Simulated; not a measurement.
## Be(0001) / 4.5 Å vacuum / Be(0001): how long must the leads be?

Aim: the cost and the error of short leads in a biased run of Be(0001) / 4.5 Å vacuum / Be(0001).

Program: an electronic-structure code. Level of theory: plane-wave DFT, PBE, PAW files; density and current solved under bias between two reservoirs (Landauer), atoms on ideal sites. Results are calculated unless marked as measured.

## 1. The starting structure

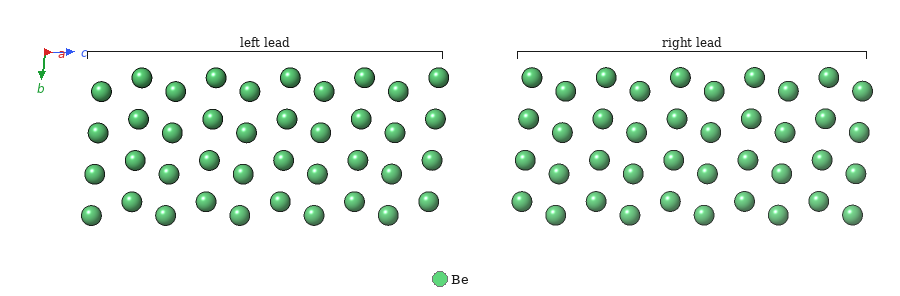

The starting structure, seen from the side, with the c axis across the page (beryllium green). 1×4×1 cells are drawn.

The cell holds 20 atoms: 20 Be. Its edges and angles: a = 2.287 Å, b = 2.287 Å, c = 50.750 Å, α = 90.0°, β = 90.0°, γ = 120.0°. It derives from Be. Regions: left lead, 10 atoms (10 Be); right lead, 10 atoms (10 Be). Vacuum lies along c.

## 2. Leads of 16.1 Å

The density is solved on a 10×10 mesh with one point along the slab's normal, since vacuum closes the cell; the transmission takes a finer 22×22 mesh, because tunnelling weighs small parts of the zone. The current is taken at 300 K, and the energy step of 0.036 eV resolves that Fermi function; the density is filled with the wider smearing of 0.1 eV, which the coarser mesh needs. The outer part of each lead acts as a reservoir. Here each lead spans 16.1 Å between its outer planes; longer leads screen the junction better and cost more bands and plane waves.

.

Contents of input.yaml:

```yaml
crystal:
  lattice:
    - [2.2866, 0.0, 0.0]
    - [-1.1433, 1.9802536883, 0.0]
    - [0.0, 0.0, 50.7497]
  atoms:
    - { symbol: Be, position: [0.3333333333, 0.6666666667, 0.1379318498] }
    - { symbol: Be, position: [0.6666666667, 0.3333333333, 0.1732355068] }
    - { symbol: Be, position: [0.3333333333, 0.6666666667, 0.2085391638] }
    - { symbol: Be, position: [0.6666666667, 0.3333333333, 0.2438428207] }
    - { symbol: Be, position: [0.3333333333, 0.6666666667, 0.2791464777] }
    - { symbol: Be, position: [0.6666666667, 0.3333333333, 0.3144501347] }
    - { symbol: Be, position: [0.3333333333, 0.6666666667, 0.3497537916] }
    - { symbol: Be, position: [0.6666666667, 0.3333333333, 0.3850574486] }
    - { symbol: Be, position: [0.3333333333, 0.6666666667, 0.4203611056] }
    - { symbol: Be, position: [0.6666666667, 0.3333333333, 0.4556647626] }
    - { symbol: Be, position: [0.6666666667, 0.3333333333, 0.5443352374] }
    - { symbol: Be, position: [0.3333333333, 0.6666666667, 0.5796388944] }
    - { symbol: Be, position: [0.6666666667, 0.3333333333, 0.6149425514] }
    - { symbol: Be, position: [0.3333333333, 0.6666666667, 0.6502462084] }
    - { symbol: Be, position: [0.6666666667, 0.3333333333, 0.6855498653] }
    - { symbol: Be, position: [0.3333333333, 0.6666666667, 0.7208535223] }
    - { symbol: Be, position: [0.6666666667, 0.3333333333, 0.7561571793] }
    - { symbol: Be, position: [0.3333333333, 0.6666666667, 0.7914608362] }
    - { symbol: Be, position: [0.6666666667, 0.3333333333, 0.8267644932] }
    - { symbol: Be, position: [0.3333333333, 0.6666666667, 0.8620681502] }
kpoints:
  mp_grid: { grid: [10, 10, 1] }
hamiltonian:
  xc: pbe
scf:
  occupations: { method: fermi_dirac, width: 0.1 }
  max_iter: 80
output:
  current_voltage:
    leads: [[4, 6], [14, 16]]
    bias: [0.5]
    kmesh: [22, 22]
    de: 0.036
    electrode_ends: [9, 10]
  write_potential: true
  write_density: true
  volumetric_format: npy
```

Started as:

```
$ dft run input.yaml --threads 8 --pin off --max-ram 14336MiB --backend cpu --events-out ev --progress --plain --runs-dir out
```

Numbers of over 12 decimals in the logs are rounded to 6 here.

Output:

```text
Engine: dft, aarch64-unknown-linux-gnu
Pseudopotentials: kind: paw
Pseudopotential: Be, paw, valence charge 2, recommended cutoff 420 eV (normal), Be.paw
Functional definition: PBE
  parameter kappa = 0.804
  parameter beta = 0.066725
  exchange = pbe_x(kappa = kappa, mu = beta*pi^2/3)
  correlation = pbe_c(beta = beta)
Crystal: 20 atoms, lattice volume = 229.797 Å³
Basis set: ecut = 420 eV, 4453 PW (Γ)
Bands: 40, of which v1, the nominal top of the filled ones, is band 20 counted from 1 (19 counted from 0)
Symmetry: 12 space group operations
Space group: P-6m2 (ITA 187), of the structure as read, at distance tolerance 6.1e-5 Å
k-points: 14 of 100 (time reversal used)
Non-local potential: Be, projectors of the file, l = 0: 2, l = 1: 2, l = 2: 1
PAW form: soft (Blöchl's): semilocal exchange-correlation on the pseudo side does not see the compensation charge
PAW one-centre angular grid: Be, 110 points (default); XC on 64 Gauss nodes
Initial density: superposition of atomic densities (neutral atoms: chi_scale 0, normalization atom), corrected by the library's trained network
Initial wavefunctions: pseudopotential atomic-orbital guess
Functional: x = pbe(κ = 0.804, μ = 0.219515), c = pbe(β = 0.066725)
SCF iter   1: F=—  HF=-1853.111138 eV  |F-HF|=—  |Δ(HF+E_count)|=         —  Δρ=2.84e-3  dr2=6.52e-1  ethr=1.77e-3  ⟨swp⟩=10.4  Hψ=4420  notcnv=0  defer=79
preconditioner: auto → LDOS  [metal: Δε(μ)=0.135 eV  Ē_g=9.136 eV  σ=0.100 eV  W_gap=0.32  n_scr=32 (ndim 8)  ℏωp=15.5 eV  f_vac=0.206  D(μ)=4.40/eV (n_scr^D=30)  β→1.0]
SCF iter   2: F=—  HF=-1853.090913 eV  |F-HF|=—  |Δ(HF+E_count)|=   2.02e-2  Δρ=1.21e-3  dr2=1.00e-2  ethr=1.63e-3  ⟨swp⟩=1.6  Hψ=720  notcnv=0  defer=72
SCF iter   3: F=—  HF=-1853.090035 eV  |F-HF|=—  |Δ(HF+E_count)|=   8.78e-4  Δρ=5.01e-4  dr2=3.29e-3  ethr=2.50e-5  ⟨swp⟩=2.4  Hψ=776  notcnv=0  defer=84
SCF iter   4: F=—  HF=-1853.089515 eV  |F-HF|=—  |Δ(HF+E_count)|=   5.21e-4  Δρ=8.20e-5  dr2=6.65e-5  ethr=8.22e-6  ⟨swp⟩=2.4  Hψ=708  notcnv=0  defer=84
SCF iter   5: F=—  HF=-1853.089495 eV  |F-HF|=—  |Δ(HF+E_count)|=   1.99e-5  Δρ=1.75e-5  dr2=3.13e-6  ethr=1.66e-7  ⟨swp⟩=2.6  Hψ=812  notcnv=0  defer=84
SCF iter   6: F=—  HF=-1853.089495 eV  |F-HF|=—  |Δ(HF+E_count)|=   3.85e-7  Δρ=4.32e-6  dr2=2.32e-7  ethr=7.84e-9  ⟨swp⟩=2.4  Hψ=760  notcnv=0  defer=84
SCF iter   7: F=-1853.089495 eV  HF=-1853.089495 eV  |F-HF|=3.50e-9  |Δ(HF+E_count)|=   2.05e-8  Δρ=1.44e-6  dr2=1.22e-8  ethr=2.50e-10  ⟨swp⟩=15.6  Hψ=3116  notcnv=0
SCF 1 converged in 7 iterations: F = -1853.089495 eV  dr2 = 1.22e-8
  greatest PAW one-centre occupation: 0.365 electrons in one spin orbital (limit 2), on the Be atom at site 18 (counted from 0), in its partial waves of l = 0
bias +0 V, iteration  1: dr2 3.57e-2 eV, mean Fermi level 3.8322 eV
bias +0 V, iteration  2: dr2 4.34e-4 eV, mean Fermi level 3.8420 eV
bias +0 V, iteration  3: dr2 5.23e-5 eV, mean Fermi level 3.8405 eV
bias +0 V, iteration  4: dr2 7.07e-7 eV, mean Fermi level 3.8409 eV
bias +0 V, iteration  5: dr2 1.35e-7 eV, mean Fermi level 3.8409 eV
bias +0 V, iteration  6: dr2 1.28e-8 eV, mean Fermi level 3.8409 eV
bias +0.5 V, iteration  1: dr2 2.74e1 eV, mean Fermi level 3.8485 eV
bias +0.5 V, iteration  2: dr2 2.07e0 eV, mean Fermi level 3.8505 eV
bias +0.5 V, iteration  3: dr2 2.09e-2 eV, mean Fermi level 3.8382 eV
bias +0.5 V, iteration  4: dr2 9.17e-4 eV, mean Fermi level 3.8419 eV
bias +0.5 V, iteration  5: dr2 1.12e-4 eV, mean Fermi level 3.8417 eV
bias +0.5 V, iteration  6: dr2 1.27e-5 eV, mean Fermi level 3.8417 eV
bias +0.5 V, iteration  7: dr2 4.68e-7 eV, mean Fermi level 3.8416 eV
bias +0.5 V, iteration  8: dr2 2.60e-8 eV, mean Fermi level 3.8416 eV
transmission: 135 of 1300 steps passed
transmission: 260 of 1300 steps passed
[...]
transmission: 1300 of 1300 steps passed
WARN: The output density's exchange-correlation potential varies sharply where the density is thin. Do not read a vacuum level from v_tot or v_xc, or from such a field of the output density. On a cell that repeats whose density bears no net charge and no dipole along the vacuum's axis use v_es (v_loc + v_h of the components); under efield.dipole_correction with no amplitude use v_es + v_field, which holds any externa [...]
SCF converged after 7 iterations
Free energy (F): -1853.089495 eV
Harris-Foulkes:  -1853.089495 eV  (|F-HF|=3.50e-9)
Internal energy: -1852.945537 eV  (E = F + TS)
E sigma→0 (E₀):  -1853.017516 eV
Entropy (-TS):   -0.143958 eV (-7.198 meV/atom)
Fermi energy:    3.842079 eV
--- Per-component energies (eV) ---
  E_band       = -25.647144
  E_kinetic    = 404.784080
  E_local      = -12882.474582  (includes V_loc(G=0)·N_el)
  E_nonlocal   = 89.086545
  E_hartree    = 6399.411751
  E_xc         = -389.205887
  E_vxc        = -407.687511  (∫ρ·V_xc dr)
  E_paw        = -1191.007255  (= ΣΔE_a)
  E_vpaw       = -28.184327  (= ΣTr[D̂ρ^β])
  E_aug_tail   = -0.000014  (compensation charges beyond the density's cutoff)
  E_ewald      = 5716.459826
  E_smearing   = -0.143958  (= −TS)
  E_closure    = -0.000000  (closes the sum)
  Σ components = -1853.089495   (vs F -1853.089495, Δ=0.00e0)
--- Band table (eV; the first three rows and the last of 14) ---
  k-point 0: bands = [... 16 lower, -0.9992, -0.9768, 0.9351, 1.2522, 1.2643, 1.5615, 5.7569, 5.8371, ... 16 higher]
  k-point 1: bands = [... 16 lower, -0.6654, -0.6421, 1.2698, 1.5754, 1.5925, 1.8768, 5.8745, 5.9558, ... 16 higher]
  k-point 2: bands = [... 16 lower, 0.3132, 0.3394, 2.2455, 2.5113, 2.5620, 2.8059, 6.1524, 6.2392, ... 16 higher]
  k-point 13: bands = [... 16 lower, 3.5970, 3.5970, 3.8234, 3.8237, 3.9915, 3.9970, 4.0917, 4.0991, ... 16 higher]
--- Current–voltage curve ---
  leads      : [4, 6] from 7.00 to 23.12 and [14, 16] from 27.62 to 43.75 Å, reservoirs outside 17.12 and 33.62
  electrodes : end at 23.12 and 27.62 Å
  density    : 63 bands, filled at a thermal energy of 1.000e-1 eV; current at 300 K
  bias (V)   current (A)   every other point   every other energy   edges, levels   drop (V)   electrons moved   misfit (meV)   iterations
        +0      0.0000e0            0.0000e0             0.0000e0        0.0000e0     +0.000            0.00e0          282.9   6
      +0.5     4.2451e-8           4.1566e-8            4.2467e-8      4.1241e-12     +0.475           3.49e-3          292.2   8
  At 0 V the conductance is 1.4567e-7 S, 3.2171e12 S/m².
```

It took 23 s on 8 threads of Arm Neoverse V1, shared host; peak memory 0.92 GiB; 2.4 min of CPU time.

The column dr2 measures how far the density is from self-consistency, as an energy; F and HF (Harris–Foulkes) agree once it is small.

The run finished; it serves as a test, and its numbers are not taken as the result.

## 3. Leads of 23.3 Å

t

System of this step: Be(0001) / 4.5 Å vacuum / Be(0001). The cell holds 28 atoms: 28 Be. Cell: a = 2.287 Å, b = 2.287 Å, c = 65.083 Å, α = 90.0°, β = 90.0°, γ = 120.0°. It derives from Be. Regions: left lead, 14 atoms (14 Be); right lead, 14 atoms (14 Be). Vacuum lies along c.

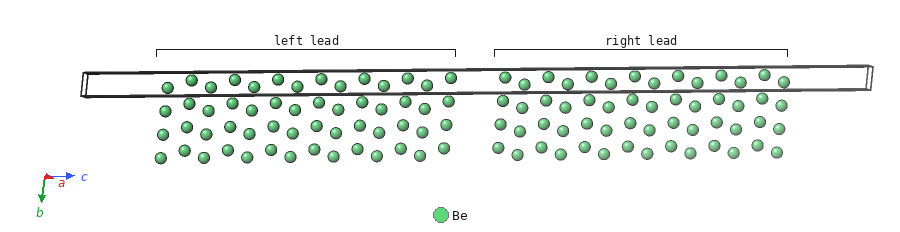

The cell of this step (beryllium green). 1×4×1 cells are drawn.

Contents of input.yaml:

```yaml
crystal:
  lattice:
    - [2.2866, 0.0, 0.0]
    - [-1.1433, 1.9802536883, 0.0]
    - [0.0, 0.0, 65.0829]
  atoms:
    - { symbol: Be, position: [0.3333333333, 0.6666666667, 0.1075551335] }
    - { symbol: Be, position: [0.6666666667, 0.3333333333, 0.13508387] }
    - { symbol: Be, position: [0.3333333333, 0.6666666667, 0.1626126064] }
    - { symbol: Be, position: [0.6666666667, 0.3333333333, 0.1901413428] }
    - { symbol: Be, position: [0.3333333333, 0.6666666667, 0.2176700792] }
    - { symbol: Be, position: [0.6666666667, 0.3333333333, 0.2451988157] }
    - { symbol: Be, position: [0.3333333333, 0.6666666667, 0.2727275521] }
    - { symbol: Be, position: [0.6666666667, 0.3333333333, 0.3002562885] }
    - { symbol: Be, position: [0.3333333333, 0.6666666667, 0.3277850249] }
    - { symbol: Be, position: [0.6666666667, 0.3333333333, 0.3553137614] }
    - { symbol: Be, position: [0.3333333333, 0.6666666667, 0.3828424978] }
    - { symbol: Be, position: [0.6666666667, 0.3333333333, 0.4103712342] }
    - { symbol: Be, position: [0.3333333333, 0.6666666667, 0.4378999707] }
    - { symbol: Be, position: [0.6666666667, 0.3333333333, 0.4654287071] }
    - { symbol: Be, position: [0.6666666667, 0.3333333333, 0.5345712929] }
    - { symbol: Be, position: [0.3333333333, 0.6666666667, 0.5621000293] }
    - { symbol: Be, position: [0.6666666667, 0.3333333333, 0.5896287658] }
    - { symbol: Be, position: [0.3333333333, 0.6666666667, 0.6171575022] }
    - { symbol: Be, position: [0.6666666667, 0.3333333333, 0.6446862386] }
    - { symbol: Be, position: [0.3333333333, 0.6666666667, 0.6722149751] }
    - { symbol: Be, position: [0.6666666667, 0.3333333333, 0.6997437115] }
    - { symbol: Be, position: [0.3333333333, 0.6666666667, 0.7272724479] }
    - { symbol: Be, position: [0.6666666667, 0.3333333333, 0.7548011843] }
    - { symbol: Be, position: [0.3333333333, 0.6666666667, 0.7823299208] }
    - { symbol: Be, position: [0.6666666667, 0.3333333333, 0.8098586572] }
    - { symbol: Be, position: [0.3333333333, 0.6666666667, 0.8373873936] }
    - { symbol: Be, position: [0.6666666667, 0.3333333333, 0.86491613] }
    - { symbol: Be, position: [0.3333333333, 0.6666666667, 0.8924448665] }
kpoints:
  mp_grid: { grid: [10, 10, 1] }
hamiltonian:
  xc: pbe
scf:
  occupations: { method: fermi_dirac, width: 0.1 }
  max_iter: 80
output:
  current_voltage:
    leads: [[6, 8], [20, 22]]
    bias: [0.5]
    kmesh: [22, 22]
    de: 0.036
    electrode_ends: [13, 14]
  write_potential: true
  write_density: true
  volumetric_format: npy
```

Output:

```text
[...]
Crystal: 28 atoms, lattice volume = 294.699 Å³
Basis set: ecut = 420 eV, 5725 PW (Γ)
Bands: 56, of which v1, the nominal top of the filled ones, is band 28 counted from 1 (27 counted from 0)
Symmetry: 12 space group operations
[...]
k-points: 14 of 100 (time reversal used)
[...]
SCF iter   1: F=—  HF=-2595.170566 eV  |F-HF|=—  |Δ(HF+E_count)|=         —  Δρ=3.14e-3  dr2=2.58e0  ethr=1.77e-3  ⟨swp⟩=9.6  Hψ=5610  notcnv=0  defer=140
[...]
SCF iter   7: F=-2595.123001 eV  HF=-2595.123001 eV  |F-HF|=3.75e-8  |Δ(HF+E_count)|=   2.63e-8  Δρ=1.47e-6  dr2=4.87e-8  ethr=1.79e-10  ⟨swp⟩=22.0  Hψ=5050  notcnv=0
SCF 1 converged in 7 iterations: F = -2595.123001 eV  dr2 = 4.87e-8
[...]
bias +0 V, iteration  1: dr2 2.20e-2 eV, mean Fermi level 4.6971 eV
bias +0 V, iteration  2: dr2 8.97e-4 eV, mean Fermi level 4.7004 eV
bias +0 V, iteration  3: dr2 3.91e-5 eV, mean Fermi level 4.7001 eV
bias +0 V, iteration  4: dr2 4.84e-7 eV, mean Fermi level 4.7002 eV
bias +0 V, iteration  5: dr2 1.98e-8 eV, mean Fermi level 4.7002 eV
bias +0.5 V, iteration  1: dr2 4.73e1 eV, mean Fermi level 4.7060 eV
bias +0.5 V, iteration  2: dr2 6.51e0 eV, mean Fermi level 4.7028 eV
bias +0.5 V, iteration  3: dr2 4.75e-2 eV, mean Fermi level 4.6985 eV
bias +0.5 V, iteration  4: dr2 1.54e-3 eV, mean Fermi level 4.7003 eV
bias +0.5 V, iteration  5: dr2 1.85e-4 eV, mean Fermi level 4.7005 eV
bias +0.5 V, iteration  6: dr2 9.32e-5 eV, mean Fermi level 4.7004 eV
bias +0.5 V, iteration  7: dr2 4.36e-6 eV, mean Fermi level 4.7003 eV
bias +0.5 V, iteration  8: dr2 1.60e-6 eV, mean Fermi level 4.7003 eV
bias +0.5 V, iteration  9: dr2 1.06e-8 eV, mean Fermi level 4.7003 eV
transmission: 160 of 1560 steps passed
transmission: 326 of 1560 steps passed
[...]
transmission: 1560 of 1560 steps passed
[...]
SCF converged after 7 iterations
Free energy (F): -2595.123001 eV
[...]
Internal energy: -2594.946363 eV  (E = F + TS)
E sigma→0 (E₀):  -2595.034682 eV
Entropy (-TS):   -0.176638 eV (-6.309 meV/atom)
Fermi energy:    4.698045 eV
[...]
--- Band table (eV; the first three rows and the last of 14) ---
  k-point 0: bands = [... 24 lower, 0.1735, 0.1854, 1.8123, 2.1192, 2.1197, 2.4250, 6.3100, 6.3410, ... 24 higher]
  k-point 1: bands = [... 24 lower, 0.5215, 0.5341, 2.1496, 2.4452, 2.4460, 2.7379, 6.4132, 6.4450, ... 24 higher]
  k-point 2: bands = [... 24 lower, 1.5463, 1.5618, 3.1411, 3.3990, 3.4026, 3.6507, 6.6429, 6.6788, ... 24 higher]
  k-point 13: bands = [... 24 lower, 4.4819, 4.4824, 4.5318, 4.5319, 4.6920, 4.6924, 4.8403, 4.8440, ... 24 higher]
--- Current–voltage curve ---
[...]
electrodes : end at 30.29 and 34.79 Å
  density    : 76 bands, filled at a thermal energy of 1.000e-1 eV; current at 300 K
[...]
At 0 V the conductance is 1.4227e-7 S, 3.1421e12 S/m².
```

Elapsed: 31 s, on 8 threads; peak memory 1.2 GiB.

Numbers from this step:

- free energy: -2595.1230 eV
- energy at zero smearing: -2595.0347 eV
- Fermi energy: 4.698 eV
- conductance at 0 V: 3.14e12 S/m²
- conductance at 0 V per cell: 0.001836 G₀
- current at 0.5 V: 4.08e-8 A
- voltage drop at 0.5 V: 0.4841 V
- cell area: 4.528 Å²
- I/V at the lowest positive bias, per cell: 0.001054 G₀

Cell area 4.528 Å². The current through one cell, I by bias:

```
bias (V)  current through one cell, I (nA)
   0.000                                 0
   0.500                              40.8
```

Curves for up to five of the biases; the window between the two Fermi levels is ±V/2. Transmission per spin, zone mean against energy, zero at the mean Fermi level; read off at these points:

```
energy (eV)      0 V    0.5 V
     -0.540        -  0.00151
     -0.432        -  0.00172
     -0.288  0.00198  0.00161
     -0.180  0.00294  0.00137
     -0.144  0.00475  0.00139
     -0.072  0.00214  0.00134
      0.000  0.00166   8.4e-4
      0.072  0.00185   8.7e-4
      0.144  0.00217   8.8e-4
      0.180   9.7e-4   8.4e-4
      0.288  0.00105  0.00111
      0.432        -   6.7e-4
      0.540        -   1.8e-4
```

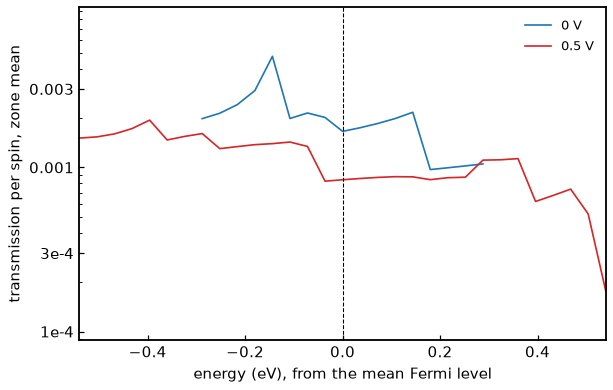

Transmission per spin, zone mean against energy.

The open channels of the leads at 0 V, zone mean by energy, zero at the Fermi level:

```
energy (eV)  channels left  channels right
     -0.288          0.248           0.248
     -0.252          0.223           0.223
     -0.216          0.223           0.223
     -0.180          0.223           0.223
     -0.144          0.223           0.223
     -0.108          0.198           0.198
     -0.072          0.198           0.198
     -0.036          0.198           0.198
      0.000          0.186           0.186
      0.036          0.186           0.186
      0.072          0.186           0.186
      0.108          0.186           0.186
      0.144          0.161           0.161
      0.180          0.136           0.136
      0.216          0.136           0.136
      0.252          0.136           0.136
      0.288          0.136           0.136
```

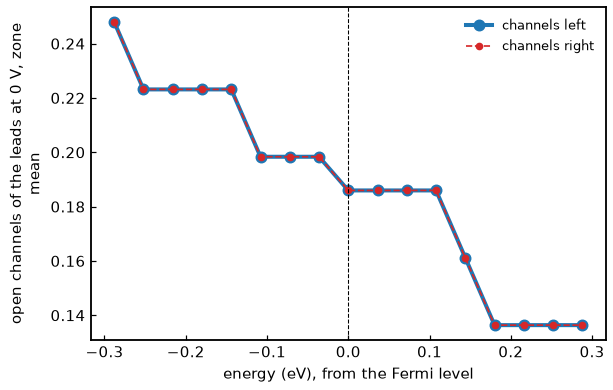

Open channels of the leads at 0 V, zone mean, plotted against energy.

The Hartree potential energy less that at 0 V, planar mean, 0.5 V by z:

```
z (Å)  Hartree potential energy less that at 0 V, planar mean, 0.5 V (eV)
    0                                                             0.00128
    5                                                               0.221
   10                                                               0.250
   15                                                               0.247
   20                                                               0.243
   25                                                               0.243
   30                                                               0.223
   35                                                              -0.214
   40                                                              -0.241
   45                                                              -0.239
   50                                                              -0.248
   55                                                              -0.249
   60                                                              -0.220
```

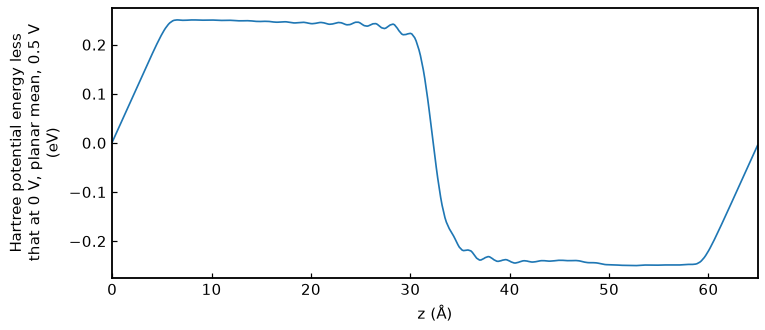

Hartree potential energy less that at 0 V, planar mean, 0.5 V against z.

The biased cycles converged, and the potential of a lead differs from one period to the next by at most 91 meV, more than the few hundredths of an eV wanted.

[end of part 1 of 2]

[Logs are printed without paths, hosts, clocks, repeated set-up lines and the standing remarks that a program may print on its own settings, such as how far it seeks lower states.]

[Hosts, paths, dates, database ids (printed as entryN), source tags and the programs' standing remarks are cut or masked in the printed files.]
